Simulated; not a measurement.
# Relaxation around C on the O site in ZnO

C on the O site in ZnO, a crystal with space group P6₃mc: charge state −2, in a supercell of 72 atoms whose total spin moment was set to 2 μB. The atoms were relaxed with PBE.

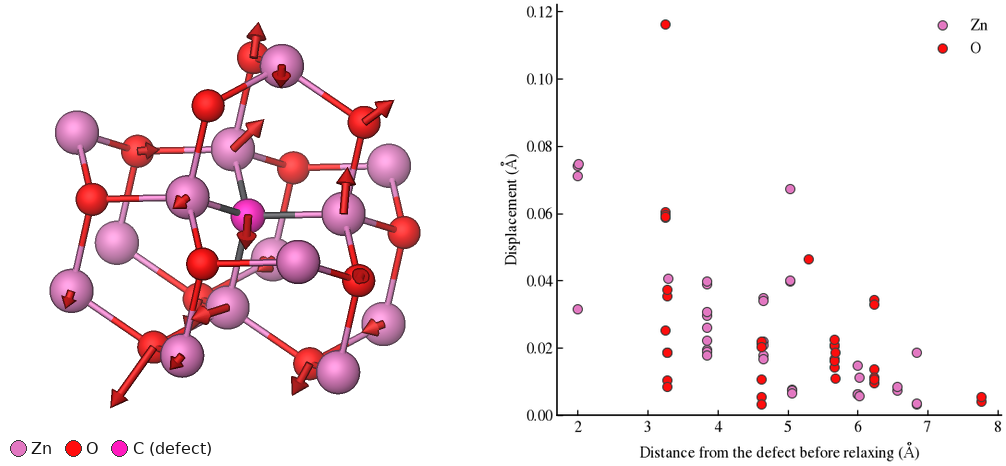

Left: the surroundings of the defect before relaxing, with arrows 13 times as long as the displacements. Right: how far each other atom moves.

The nearest neighbours of the C atom are four Zn. Some of them move toward it and others away: Zn from 2.00–2.01 Å to 1.96–2.05 Å. Most of their motion is sideways. The largest displacement of another atom is 0.12 Å; beyond 4.9 Å, half the shortest distance between a defect and its periodic image, no atom moves by more than 0.07 Å.

Cost of the run (relaxation of atoms, PBE, spin-polarised, Zn36CO35, 72 atoms, charge -2, k-mesh 1×1×1, cutoff 420 eV): 2 min of wall time on 4 threads of Arm Neoverse V2, shared host.
